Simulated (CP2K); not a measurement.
# The C K edge of 3-methoxythiophene in the gas phase

The C K edge of one free molecule of 3-methoxythiophene (C₅H₆OS), computed by linear-response time-dependent DFT in CP2K (PBE with 45 % exact exchange, aug-cc-pVDZ basis) at a relaxed geometry; the core level is corrected by the GW2X method. Each line is drawn as a Gaussian of 0.6 eV full width. Dashed lines mark the ionisation thresholds.

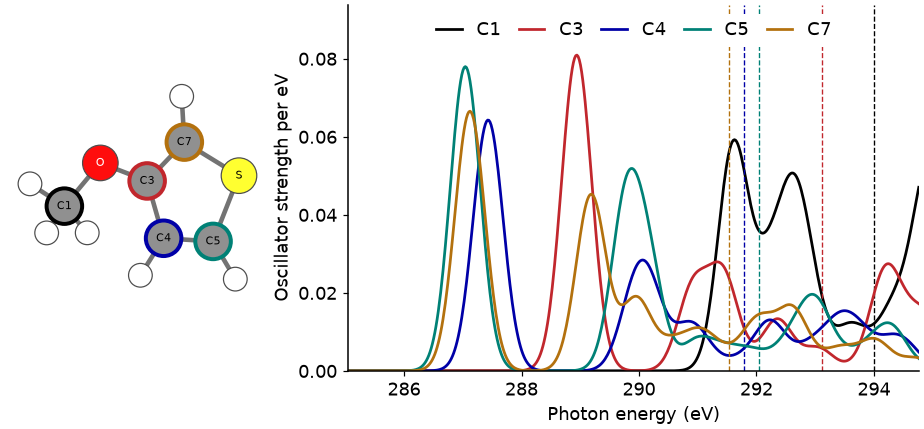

The first maxima lie at 287.0 eV for C5 (bonded to C, S and H), 287.1 eV for C7 (bonded to C, S and H), 287.4 eV for C4 (bonded to two C and H), 288.9 eV for C3 (bonded to two C and O) and 291.6 eV for C1 (bonded to O and three H). The level of C1 is the deepest: its ionisation energy, 294.0 eV, exceeds that of C7 by 2.5 eV. C 1s lines computed in this way lie anywhere from about right to 2.5 eV too high, depending on the molecule; vibrations are left out. Lines above the threshold stand for a continuum and depend on the basis set.

Run time: 51 s on 2 threads of Arm Neoverse V2, shared host (CP2K, core-level spectrum, PBEh(45%), all-electron, C5H6OS, 13 atoms, basis aug-cc-pVDZ).
